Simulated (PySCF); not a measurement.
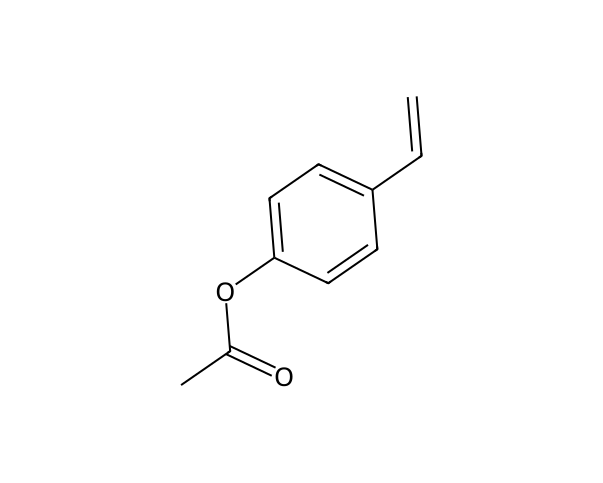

> Write the SMILES.

C=Cc1ccc(OC(C)=O)cc1

> Give the formula, hydrogens included.

C10H10O2.

The parts below concern this one geometry. Atoms keep their numbers from picture to picture. The computed structure is the end point of a PBE0-D3(BJ)/def2-SVP optimisation. No frequency run is at hand to confirm it as a minimum.

**Geometry**

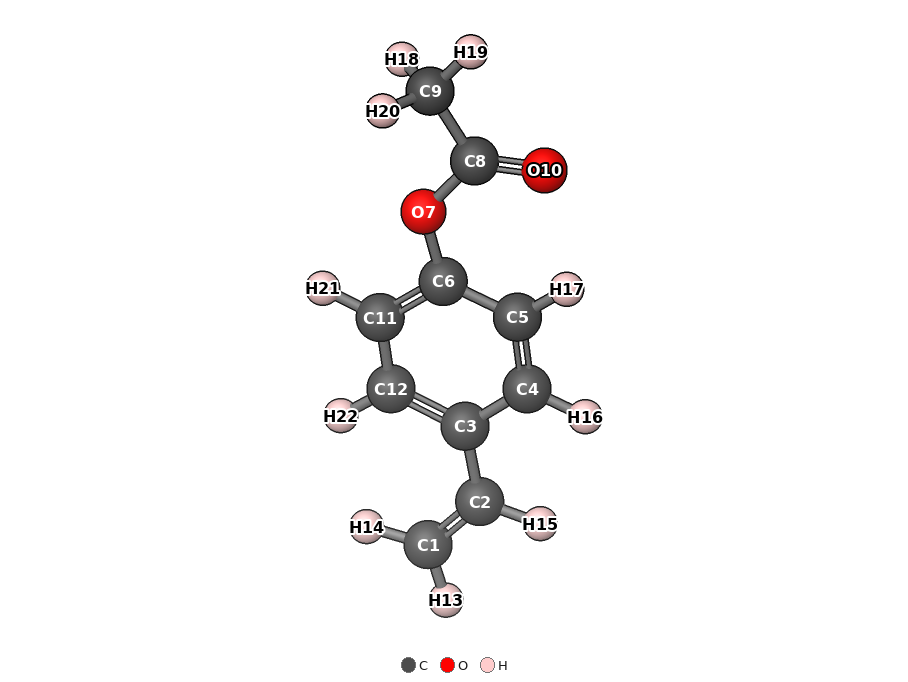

Atoms carry their numbers in the input. No frequency run is at hand to confirm it as a minimum.

Which atoms are bonded, and how long are the bonds? Leave out bonds to hydrogen.

```csv
bond,length (Å),order
C1–C2,1.338,double
C2–C3,1.467,single
C3–C4,1.401,aromatic
C3–C12,1.406,aromatic
C4–C5,1.394,aromatic
C5–C6,1.395,aromatic
C6–O7,1.376,single
C6–C11,1.399,aromatic
O7–C8,1.353,single
C8–C9,1.499,single
C8–O10,1.199,double
C11–C12,1.384,aromatic
```

**Ring current**

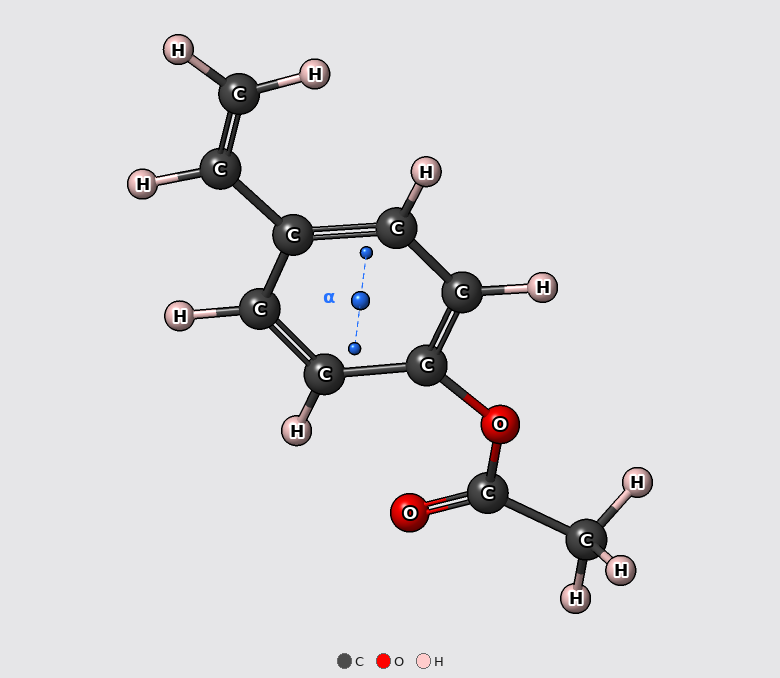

The small points mark where nucleus-independent chemical shifts (NICS) were computed: at the centre of each lettered ring and 1 Å above and below it. No frequency run is at hand to confirm it as a minimum. Level of theory: GIAO PBE0/pcSseg-1 NMR shielding, non-relativistic, IEF-PCM dimethylsulfoxide (PySCF 2.14.0).

Give NICS(0), NICS(1) and the out-of-plane component NICS(1)zz for each ring (means of the two sides).

| ring | members | NICS(0) | NICS(1) | NICS(1)zz |
| --- | --- | --- | --- | --- |
| α | C6 | −8.9 | −10.7 | −25.2 |

Values in ppm.

> What do the values say about the ring currents?

Ring α: diatropic, as in an aromatic ring. NICS is one index among several.

**NMR shielding**

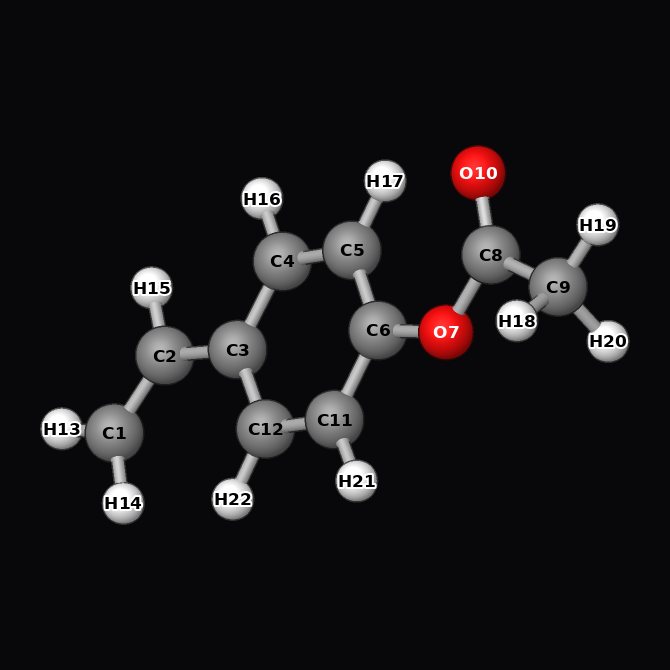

No frequency run is at hand to confirm it as a minimum. Method: GIAO PBE0/pcSseg-1 NMR shielding, non-relativistic, IEF-PCM dimethylsulfoxide (PySCF 2.14.0). Principal shieldings σ11 ≤ σ22 ≤ σ33, span Ω = σ33 − σ11, skew κ = 3(σiso − σ22)/Ω.

> Which O atom has the most anisotropic shielding?

O10, with a span of 667 ppm.

Give the shielding tensors of the O atoms.

```tsv
atom	σ11	σ22	σ33	σiso	Ω	κ
O7	−84.3	134.6	217.1	89.1	301.4	−0.45
O10	−395.6	−188.2	271.1	−104.2	666.7	0.38
```

Shieldings and span in ppm.

**Electronic properties**

No frequency run is at hand to confirm it as a minimum. Properties computed with PBE0/pcSseg-1 in cyclohexane (IEF-PCM) (PySCF 2.14.0).

> Give the dipole moment at this level.

2.10 D.

> Give the HOMO–LUMO gap at this level.

5.26 eV.

> Give the HOMO energy (Kohn–Sham orbital) at this level.

−6.48 eV.

Wall times with 22 atoms in the input: PBE0/pcSseg-1 NMR shielding (2 runs), 82 to 90 s each; PBE0-D3(BJ)/def2-SVP geometry optimisation, 12 min. They ran on one thread (processor not recorded). Each time covers all that its run computed.
